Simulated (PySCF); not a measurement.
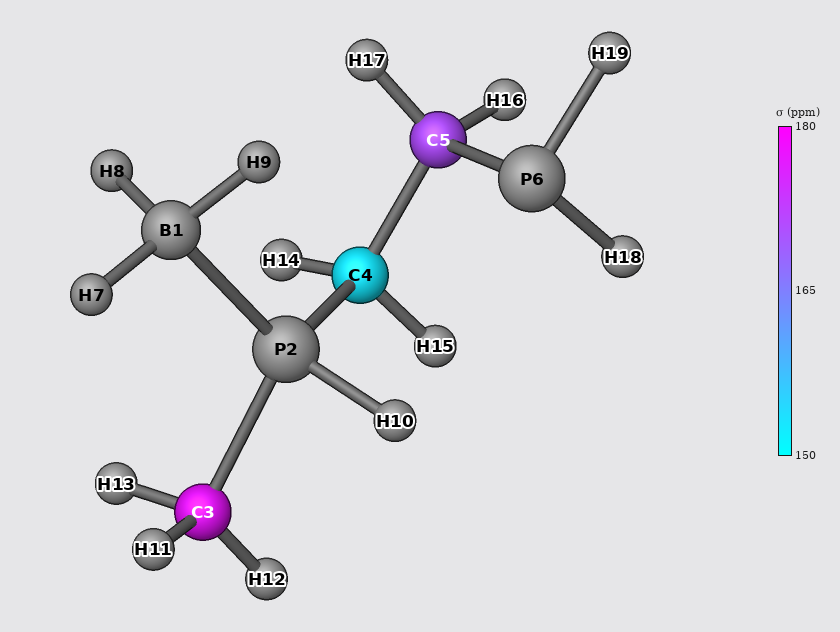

Atoms are coloured by their isotropic NMR shieldings (C only, the others grey). Geometry: a frame of a GFN2-xTB molecular-dynamics simulation, not a minimum. Method: GIAO PBE0/pcSseg-1 NMR shielding, non-relativistic, gas phase (PySCF 2.14.0).

Give the isotropic NMR shieldings of the C atoms atom by atom.

| atom | σ (ppm) |
| --- | --- |
| C3 | 177.6 |
| C4 | 152.6 |
| C5 | 170.9 |

The PBE0/pcSseg-1 NMR shielding run behind this (19 atoms in its input) took 69 s of wall time on one thread (processor not recorded).
